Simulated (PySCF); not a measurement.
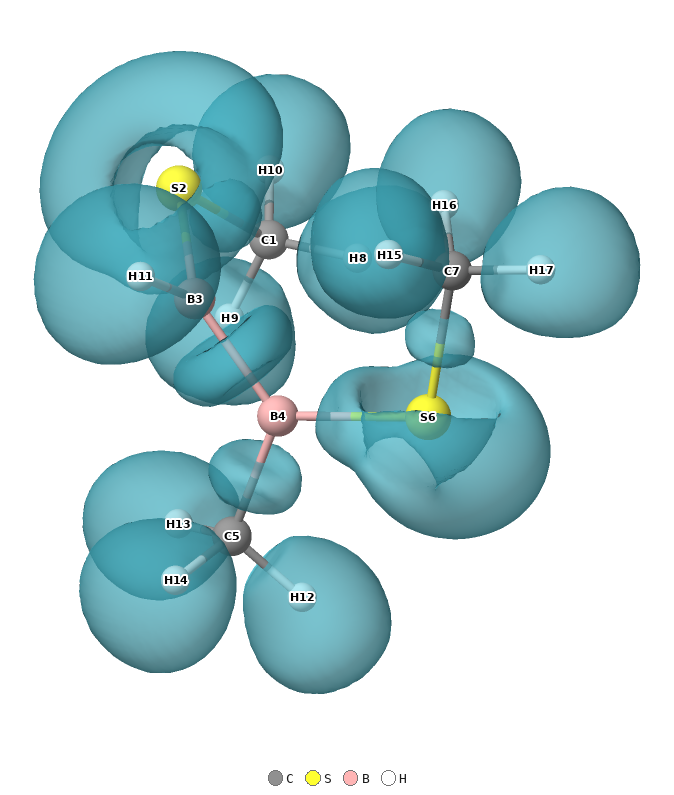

Figure. C₃H₁₀B₂S₂ (SMILES CSBB(C)SC). Isosurface of the electron localisation function at 0.8 (cyan), seen at an oblique angle. Core shells and regions of very low density are left out.

Geometry: GFN2-xTB.

Method: PBE0/pcSseg-1, SCF density, gas phase, non-relativistic (PySCF 2.14.0).

```yaml
atoms:
  - { symbol: C, position_ang: [1.9486, 1.2035, 0.1916] }
  - { symbol: S, position_ang: [1.7727, 0.7468, -1.5746] }
  - { symbol: B, position_ang: [0.4555, -0.4241, -1.6020] }
  - { symbol: B, position_ang: [-0.3854, -0.8896, -0.2630] }
  - { symbol: C, position_ang: [0.0321, -2.1207, 0.6528] }
  - { symbol: S, position_ang: [-1.8641, -0.0385, 0.2574] }
  - { symbol: C, position_ang: [-2.1045, 1.2625, -1.0080] }
  - { symbol: H, position_ang: [0.9930, 1.5348, 0.5849] }
  - { symbol: H, position_ang: [2.3041, 0.3435, 0.7495] }
  - { symbol: H, position_ang: [2.6749, 2.0078, 0.2455] }
  - { symbol: H, position_ang: [0.2380, -0.8062, -2.6930] }
  - { symbol: H, position_ang: [-0.4965, -2.1504, 1.6034] }
  - { symbol: H, position_ang: [1.1008, -2.1487, 0.8611] }
  - { symbol: H, position_ang: [-0.1952, -3.0513, 0.1317] }
  - { symbol: H, position_ang: [-2.1401, 0.8083, -1.9926] }
  - { symbol: H, position_ang: [-1.2938, 1.9829, -0.9564] }
  - { symbol: H, position_ang: [-3.0473, 1.7514, -0.7865] }
```

Q: Where are the electrons localised?

A: The surface consists of one region between bonded B–B atoms (shared pairs), one region between bonded B–C atoms (shared pairs), two regions between bonded C–S atoms (shared pairs), ten regions around hydrogen nuclei and two regions on S in which the atom's valence shell and bonds are merged.

Values along some short contacts:
C–B (1.59 Å): the ELF peaks at about 0.95 between the atoms: a covalent bond. B–B (1.65 Å): the ELF peaks at about 1 between the atoms: localised, covalent bonding.

The PBE0/pcSseg-1 NMR shielding run behind this (17 atoms in its input) took 65 s (wall time) on one thread of Arm Neoverse N1, with a peak memory of 0.89 GiB. The host was shared with other jobs.
